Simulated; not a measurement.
# In5Ga3As8: levels of theory

Aim: for In5Ga3As8, compare levels of theory; the runs are relaxing the atoms and single point.

Method: DFT PBEsol, scalar-relativistic, plane waves, PAW, and further levels as typed in the inputs.

## 1. The structure to begin with

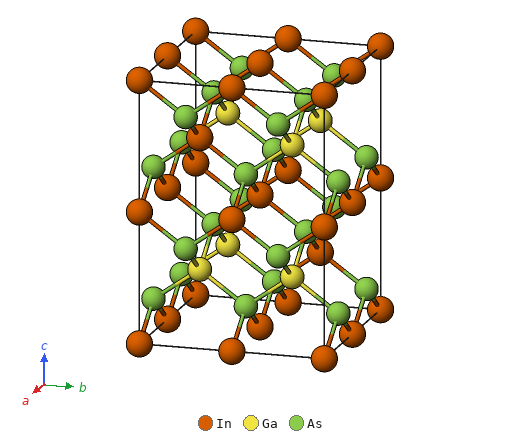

The starting structure, seen slightly off an axis (indium orange, gallium yellow, arsenic green). Atoms on the faces are drawn again on the opposite ones. The cell drawn here is the conventional one.

Coordinates:

```cif
data_structure
_symmetry_space_group_name_H-M 'P 1'
_symmetry_Int_Tables_number 1
_cell_length_a 8.3529
_cell_length_b 8.3529
_cell_length_c 8.3529
_cell_angle_alpha 60.000
_cell_angle_beta 60.000
_cell_angle_gamma 60.000
_cell_volume 412.10
loop_
_atom_site_label
_atom_site_type_symbol
_atom_site_fract_x
_atom_site_fract_y
_atom_site_fract_z
_atom_site_occupancy
In1 In 0.00000 0.00000 0.00000 1
In2 In 0.00000 0.00000 0.50000 1
In3 In 0.00000 0.50000 0.00000 1
Ga1 Ga 0.00000 0.50000 0.50000 1
As1 As 0.12500 0.12500 0.12500 1
As2 As 0.12500 0.12500 0.62500 1
As3 As 0.12500 0.62500 0.12500 1
As4 As 0.12500 0.62500 0.62500 1
Ga2 Ga 0.50000 0.00000 0.00000 1
Ga3 Ga 0.50000 0.00000 0.50000 1
In4 In 0.50000 0.50000 0.00000 1
In5 In 0.50000 0.50000 0.50000 1
As5 As 0.62500 0.12500 0.12500 1
As6 As 0.62500 0.12500 0.62500 1
As7 As 0.62500 0.62500 0.12500 1
As8 As 0.62500 0.62500 0.62500 1
```

## 2. Relaxing the atoms: In5Ga3As8, no spin

input.yaml reads:

```yaml
crystal:
  lattice:
    - [0.0, 5.9064, 5.9064]
    - [5.9064, 0.0, 5.9064]
    - [5.9064, 5.9064, 0.0]
  atoms:
    - { symbol: In, position: [0.0, 0.0, 0.0] }
    - { symbol: In, position: [0.0, 0.0, 0.5] }
    - { symbol: In, position: [0.0, 0.5, 0.0] }
    - { symbol: Ga, position: [0.0, 0.5, 0.5] }
    - { symbol: As, position: [0.125, 0.125, 0.125] }
    - { symbol: As, position: [0.125, 0.125, 0.625] }
    - { symbol: As, position: [0.125, 0.625, 0.125] }
    - { symbol: As, position: [0.125, 0.625, 0.625] }
    - { symbol: Ga, position: [0.5, 0.0, 0.0] }
    - { symbol: Ga, position: [0.5, 0.0, 0.5] }
    - { symbol: In, position: [0.5, 0.5, 0.0] }
    - { symbol: In, position: [0.5, 0.5, 0.5] }
    - { symbol: As, position: [0.625, 0.125, 0.125] }
    - { symbol: As, position: [0.625, 0.125, 0.625] }
    - { symbol: As, position: [0.625, 0.625, 0.125] }
    - { symbol: As, position: [0.625, 0.625, 0.625] }
scf:
  occupations: { method: gaussian, width: 0.01 }
output:
  forces: true
  stress: true
hamiltonian:
  xc: pbesol
kpoints:
  mp_grid: { grid: [3, 3, 3] }
relax:
  f_tol: 0.005
```

The run is started by

```sh
$ dft run input.yaml --threads 16 --pin off --max-ram 49152MiB --backend cpu --events-out ev --progress --plain --runs-dir out
```

Log, shortened:

```text
Warning: output.stress: scf.convergence.dr2_threshold = 2.5e-8 eV (the default of a walk held to its f_tol) is looser than the 1.6e-9 eV advised for a printed stress (1e-10 eV for each atom of the cell: 16). What an SCF threshold leaves in a stress goes as its square root, and in the free [...]
Warning: RAYON_NUM_THREADS=16 ignored (pool sized by the plan → 16); use --threads N
[...]
Pseudopotentials: kind: paw
Pseudopotential: In, paw, valence charge 13, recommended cutoff 420 eV (normal), In.paw
Pseudopotential: Ga, paw, valence charge 13, recommended cutoff 420 eV (normal), Ga.paw
Pseudopotential: As, paw, valence charge 15, recommended cutoff 420 eV (normal), As.paw
Functional definition: PBEsol
[...]
Crystal: 16 atoms, lattice volume = 412.096 Å³
Basis set: ecut = 420 eV, 7991 PW (Γ), exchange–correlation on 120×120×120 points (8 copies of the dense FFT grid, shifted against one another)
Bands: 135, of which v1, the nominal top of the filled ones, is band 112 counted from 1 (111 counted from 0)
Symmetry: 8 space group operations
Space group: I-4m2 (ITA 119), of the structure as read, at distance tolerance 7.4e-5 Å
k-points: 6 of 27 (time reversal used)
[...]
SCF iter   1: F=—  HF=-77363.706658 eV  |F-HF|=—  |Δ(HF+E_count)|=         —  Δρ=3.83e-3  dr2=8.89e-2  ethr=1.77e-3  ⟨swp⟩=6.0  Hψ=3103  notcnv=0  defer=12
[...]
relax step   1: F+E_penalty+E_count = -77363.67216785 eV  Δ(F+E_penalty+E_count) = +0.000e0 eV  max|allowed force component| = 1.270e0 eV/Å  Δτ_max = 0.0000 Å  (8 SCF iters, dr2 threshold 6.25e-7 eV, accepted)
[...]
  atom   7  As     0.00073832     0.00073832    -0.00080975
  atom   8  As    -0.00073832    -0.00073832    -0.00080975
[...]
--- Stress (GPa, compression-positive) ---
        0.714360       0.000000      -0.000000
       -0.000000       0.714360       0.000000
        0.000000       0.000000       0.917435
  P = ⅓ Tr σ = 0.7821 GPa (7.821 kbar)
--- Relaxed structure (5 steps of the walk, 5 accepted, 0 SCFs on fresh bases) ---
  F+E_penalty+E_count = -77364.21481157 eV   max|allowed force component| = 2.749e-3 eV/Å
  atoms:
    - { symbol: In, position: [-0.0005041334531278228, 0.0005041334531278215, -0.0005041334531278215] }
    - { symbol: In, position: [-0.0005041334531278314, 0.0005041334531278301, 0.5005041334531278] }
    - { symbol: In, position: [0.0, 0.5, 0.0] }
    - { symbol: Ga, position: [-0.0006497416044525528, 0.4993502583955475, 0.5006497416044525] }
    - { symbol: As, position: [0.14111295775667637, 0.11961062031750559, 0.11963821096290903] }
    - { symbol: As, position: [0.1349030789382558, 0.134654380676221, 0.6152212701927616] }
    - { symbol: As, position: [0.11963821096290889, 0.619638210962909, 0.14111295775667643] }
    - { symbol: As, position: [0.11963821096290894, 0.6196382109629089, 0.6196106203175055] }
    - { symbol: Ga, position: [0.5006497416044525, 0.000649741604452525, -0.000649741604452525] }
    - { symbol: Ga, position: [0.5, 0.0, 0.5] }
    - { symbol: In, position: [0.5005041334531278, 0.49949586654687217, -0.0005041334531278308] }
    - { symbol: In, position: [0.5005041334531278, 0.49949586654687217, 0.5005041334531279] }
    - { symbol: As, position: [0.6152212701927615, 0.11522127019276157, 0.13490307893825593] }
    - { symbol: As, position: [0.6152212701927615, 0.11522127019276152, 0.634654380676221] }
    - { symbol: As, position: [0.6196106203175054, 0.6411129577566765, 0.11963821096290905] }
    - { symbol: As, position: [0.634654380676221, 0.6349030789382557, 0.6152212701927616] }
```

Wall time 98 s (16 threads of AMD EPYC (Zen 3), shared host); peak memory 1.9 GiB.

Step by step:

| step | energy from step 1 (eV/cell) | largest force component (eV/Å) |
| --- | --- | --- |
| 1 | 0.0000 | 1.2695 |
| 2 | -0.4222 | 0.6384 |
| 3 | -0.5423 | 0.0366 |
| 4 | -0.5426 | 0.0090 |
| 5 | -0.5426 | 0.0027 |

Step 1 is the start.

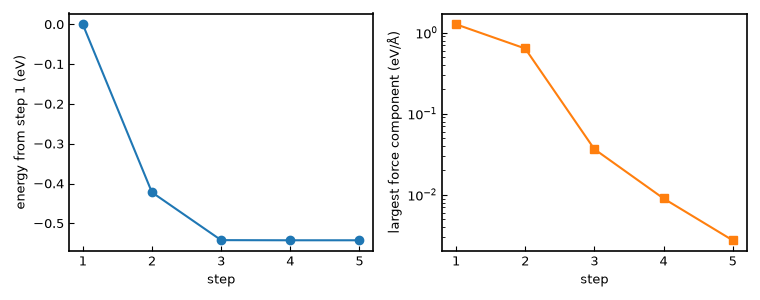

Energy and largest force along the relaxation.

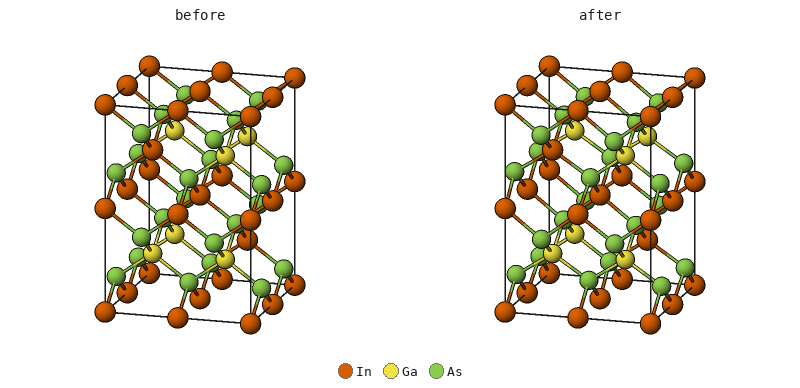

The structure before (left) and after (right) the relaxation, drawn at the same scale.

## 3. Single point: r2SCAN

It takes the final geometry of step 2.

input.yaml reads:

```yaml
crystal:
  lattice:
    - [0.0, 5.9064, 5.9064]
    - [5.9064, 0.0, 5.9064]
    - [5.9064, 5.9064, 0.0]
  atoms:
    - { symbol: In, position: [-0.0005041335, 0.0005041335, -0.0005041335] }
    - { symbol: In, position: [-0.0005041335, 0.0005041335, 0.5005041335] }
    - { symbol: In, position: [0.0, 0.5, 0.0] }
    - { symbol: Ga, position: [-0.0006497416, 0.4993502584, 0.5006497416] }
    - { symbol: As, position: [0.1411129578, 0.1196106203, 0.119638211] }
    - { symbol: As, position: [0.1349030789, 0.1346543807, 0.6152212702] }
    - { symbol: As, position: [0.119638211, 0.619638211, 0.1411129578] }
    - { symbol: As, position: [0.119638211, 0.619638211, 0.6196106203] }
    - { symbol: Ga, position: [0.5006497416, 0.0006497416, -0.0006497416] }
    - { symbol: Ga, position: [0.5, 0.0, 0.5] }
    - { symbol: In, position: [0.5005041335, 0.4994958665, -0.0005041335] }
    - { symbol: In, position: [0.5005041335, 0.4994958665, 0.5005041335] }
    - { symbol: As, position: [0.6152212702, 0.1152212702, 0.1349030789] }
    - { symbol: As, position: [0.6152212702, 0.1152212702, 0.6346543807] }
    - { symbol: As, position: [0.6196106203, 0.6411129578, 0.119638211] }
    - { symbol: As, position: [0.6346543807, 0.6349030789, 0.6152212702] }
scf:
  occupations: { method: gaussian, width: 0.01 }
  n_extra_bands: 12
output:
  eigenvalues: true
  eigenstates: { kpoints: [[0, 0, 0]], e_range: [-2, 2] }
hamiltonian:
  xc: r2scan
kpoints:
  mp_grid: { grid: [3, 3, 3] }
```

The run is started by

```sh
$ dft run input.yaml --threads 16 --pin off --max-ram 49152MiB --backend cpu --events-out ev --progress --plain --runs-dir out
```

Log, shortened:

```text
Warning: RAYON_NUM_THREADS=16 ignored (pool sized by the plan → 16); use --threads N
scf.n_extra_bands = 12 over 112 filled bands (N_el = 224.0): the run solves 124 bands
[...]
[... 1 set-up line as earlier in the session ...]
Pseudopotential: In, paw, valence charge 13, recommended cutoff 500 eV (meta_gga), In.paw
Pseudopotential: Ga, paw, valence charge 13, recommended cutoff 500 eV (meta_gga), Ga.paw
Pseudopotential: As, paw, valence charge 15, recommended cutoff 500 eV (meta_gga), As.paw
Functional definition: r2SCAN
[...]
Crystal: 16 atoms, lattice volume = 412.096 Å³
Basis set: ecut = 500 eV, 10417 PW (Γ), exchange–correlation on 256×256×256 points (64 copies of the dense FFT grid, shifted against one another)
Bands: 124, of which v1, the nominal top of the filled ones, is band 112 counted from 1 (111 counted from 0)
[... 2 set-up lines as earlier in the session ...]
k-points: 6 of 27 (time reversal used)
[...]
SCF iter   1: F=—  HF=-78352.545372 eV  |F-HF|=—  |Δ(HF+E_count)|=         —  Δρ=7.02e-3  dr2=9.99e-2  dr2_τ=5.78e-2  ethr=1.77e-3  ⟨swp⟩=6.0  Hψ=2925  notcnv=0
[...]
SCF iter   8: F=-78352.611538 eV  HF=-78352.611538 eV  |F-HF|=1.18e-8  |Δ(HF+E_count)|=   2.78e-7  Δρ=2.72e-6  dr2=3.77e-8  dr2_τ=6.51e-10  ethr=4.46e-11  ⟨swp⟩=8.0  Hψ=2788  notcnv=0
[...]
NSCF: frozen V_eff on 1 k-points
SCF converged after 8 iterations
Free energy (F): -78352.611538 eV
[...]
E sigma→0 (E₀):  -78352.611538 eV
Fermi energy:    7.895524 eV
[...]
--- Band table (eV; the first three rows and the last of 6) ---
[...]
```

It took 52 s on 16 threads of AMD EPYC (Zen 3), shared host; peak memory 2.9 GiB.

## 4. Single point: r2SCAN with spin-orbit coupling

It takes the final geometry of step 2.

Changes to input.yaml since step 3:

```diff
@@ -30,3 +30,7 @@
   xc: r2scan
+  pseudopotentials: { kind: paw_fr }
 kpoints:
   mp_grid: { grid: [3, 3, 3] }
+magnetization:
+  noncollinear: true
+  spin_orbit: true
```

The run is started by

```sh
$ dft run input.yaml --threads 16 --pin off --max-ram 49152MiB --backend cpu --events-out ev --progress --plain --runs-dir out
```

Log, shortened:

```text
Warning: RAYON_NUM_THREADS=16 ignored (pool sized by the plan → 16); use --threads N
scf.n_extra_bands = 12 over 224 filled bands (N_el = 224.0): the run solves 236 bands
[...]
Pseudopotentials: kind: paw_fr
Pseudopotential: In, paw_fr, valence charge 13, recommended cutoff 500 eV (meta_gga), In.paw#standard-fr
Pseudopotential: Ga, paw_fr, valence charge 13, recommended cutoff 500 eV (meta_gga), Ga.paw#standard-fr
Pseudopotential: As, paw_fr, valence charge 15, recommended cutoff 500 eV (meta_gga), As.paw#standard-fr
[... 1 set-up line as earlier in the session ...]
[...]
non-collinear run that drives no moment, with spin-orbit: no starting moment large enough to seed its density (crystal.atoms[].spin), no starting occupations that ask for one, no magnetisation constraint and no magnetic field, so the semilocal B_xc is pinned to zero
Crystal: 16 atoms, lattice volume = 412.096 Å³
[...]
  site 4: m = (+0.0000, +0.0000, +0.0000) μB, |m| = 0.0000 μB  (R = 1.01 Å)
  site 5: m = (+0.0000, +0.0000, +0.0000) μB, |m| = 0.0000 μB  (R = 1.03 Å)
  site 6: m = (+0.0000, +0.0000, +0.0000) μB, |m| = 0.0000 μB  (R = 1.01 Å)
  site 7: m = (+0.0000, +0.0000, +0.0000) μB, |m| = 0.0000 μB  (R = 1.01 Å)
  site 8: m = (+0.0000, +0.0000, +0.0000) μB, |m| = 0.0000 μB  (R = 1.01 Å)
  site 9: m = (+0.0000, +0.0000, +0.0000) μB, |m| = 0.0000 μB  (R = 1.03 Å)
  site 10: m = (+0.0000, +0.0000, +0.0000) μB, |m| = 0.0000 μB  (R = 1.07 Å)
  site 11: m = (+0.0000, +0.0000, +0.0000) μB, |m| = 0.0000 μB  (R = 1.07 Å)
  site 12: m = (+0.0000, +0.0000, +0.0000) μB, |m| = 0.0000 μB  (R = 1.03 Å)
  site 13: m = (+0.0000, +0.0000, +0.0000) μB, |m| = 0.0000 μB  (R = 1.03 Å)
  site 14: m = (+0.0000, +0.0000, +0.0000) μB, |m| = 0.0000 μB  (R = 1.01 Å)
  site 15: m = (+0.0000, +0.0000, +0.0000) μB, |m| = 0.0000 μB  (R = 1.03 Å)
Free energy (F): -78273.083789 eV
[...]
E sigma→0 (E₀):  -78273.083789 eV
Fermi energy:    7.950826 eV
[...]
--- Band table (eV; the first three rows and the last of 6) ---
[...]
```

It took 4.4 min on 16 threads of AMD EPYC (Zen 3), shared host; peak memory 13 GiB.

(Part 1 of 2 ends here.)
